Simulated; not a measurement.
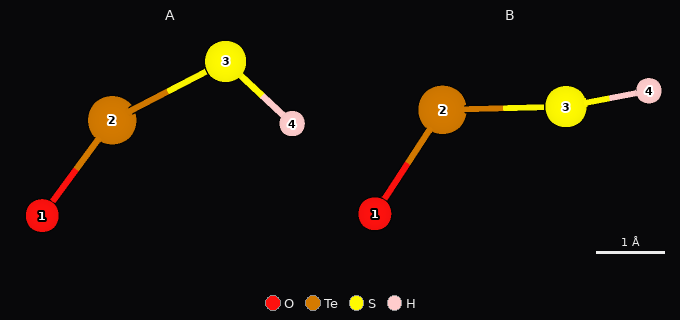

Two geometries of HTeSO (charge −1), drawn at one scale. One is the start of a relaxation, the other its converged end. A ball-and-stick model, seen from a free direction.

Level of theory: RKS PBE-D4/def2-SVPD. Settings: force threshold 0.03 eV/Å; at most 250 steps.

Question: Which one is relaxed?

Answer: Structure A is the relaxed one. The atom that moves furthest after the best rigid fit is S3 (0.77 Å). By element the largest moves are S 0.77 Å, H 0.66 Å, Te 0.21 Å, O 0.12 Å. Among the contacts that change: Te2–S3 2.313 → 2.579 Å, O1–Te2 2.033 → 1.926 Å, S3–H4 1.360 → 1.367 Å. Among the angles between lasting bonds that change: Te2–S3–H4 163.3° → 98.1°, O1–Te2–S3 98.5° → 108.8°. The energy falls by 1.960 eV in 13 geometry steps. Largest force component: 3.6 eV/Å at the start, 0.0039 eV/Å at the end.

The run behind this (4 atoms in its input) needed 26 s of wall time on 2 threads of Arm Neoverse V1. The command was `dft run in.yaml --threads 2 --pin off --events-out ev --progress --plain --max-ram 4352MiB`. The host was shared with other jobs. The program was a development build.
